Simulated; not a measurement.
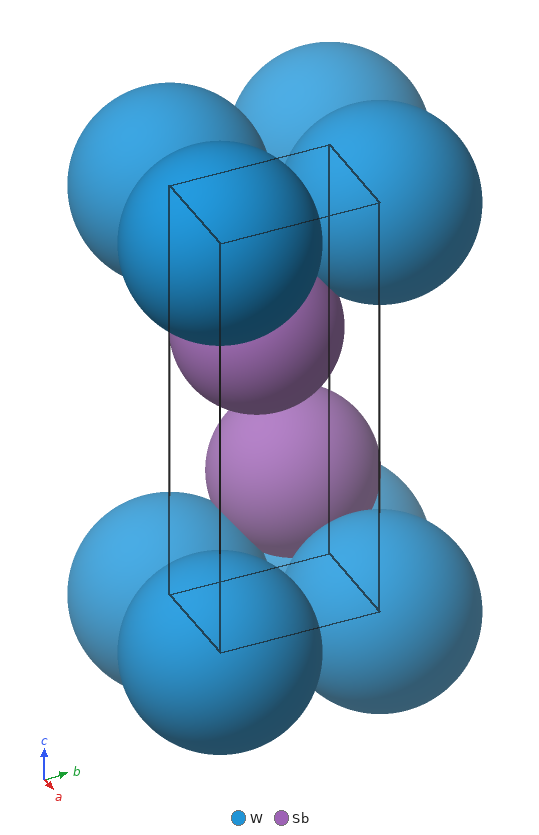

View slightly off an axis, drawn as a space-filling model. The conventional unit cell is drawn as a box.

Sb2W, space group P-3m1 (No. 164), a = 3.465 Å, b = 3.465 Å, c = 6.717 Å, α = 90.00°, β = 90.00°, γ = 120.00°. Origin of the cell: a structure type filled with these elements by a generator (whether the compound takes this form wasn't checked). Earlier steps of the study, as a rule a relaxation of our own, may have changed the cell and positions, so they can lie some per cent off the listed ones. It went into a calculation with the program.

This one geometry was computed with an electronic-structure code (DFT, plane waves, PAW) at four levels of theory: LDA, r2SCAN, PBE with spin-orbit coupling and PBEsol.

Which level gives the highest pressure at this volume, and what does that say about its equilibrium volume?

Answer. Highest: PBE with spin-orbit coupling (0.2 GPa), which points to the largest equilibrium volume. Lowest, with the smallest volume: LDA (-6.5 GPa). Levels within 0.5 GPa of each other can't be told apart.

How does the band gap change with the level of theory?

Answer. All levels give a metal.

Collect the results in a table.

Answer.
| level | cutoff (eV) | k-mesh of the run's cell | gap (eV) | pressure (GPa) |
| --- | --- | --- | --- | --- |
| LDA | 420 | 12×12×6 | metal | -6.5 |
| r2SCAN | 500 | 12×12×6 | metal | -1.6 |
| PBE with spin-orbit coupling | 420 | 12×12×6 | metal | 0.2 |
| PBEsol | 420 | 12×12×6 | metal | -4.3 |

Gaps are taken on the k-mesh, the band path or extra points of each run.

Wall time of the runs with 3 atoms in the input: PBEsol single point, 2.8 s; LDA single point, 2.9 s; r2SCAN single point, 7.9 s; PBE single point with spin-orbit coupling, 22 s. They ran on 2 threads of Intel Xeon 6975P-C (Granite Rapids). Launch command: `dft run input.yaml --threads 2 --pin off --max-ram 2662MiB --backend cpu --events-out ev --progress --plain --runs-dir out`. Each time covers all that its run computed. The hosts were shared, and the program was a development build.
